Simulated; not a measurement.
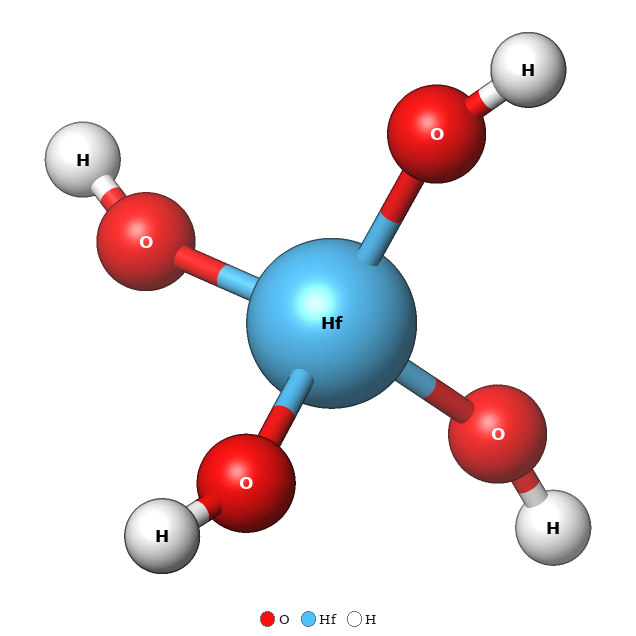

Charge 0, singlet. The geometry was computed by an optimisation with PBE0-D4/def2-TZVP. No frequency run is at hand to confirm it as a minimum. Method: RKS HSE06 (plane-wave form)-D4/def2-TZVPPD, core potentials on Hf.

Computed properties:

The species is H₄HfO₄.
- dispersion correction: −11.6 kJ/mol

Time and hardware: the run behind this (9 atoms in its input) took 3.9 s on one NVIDIA H100 GPU, with 3 threads (processor not recorded). The GPU was shared, and the program was a development build.
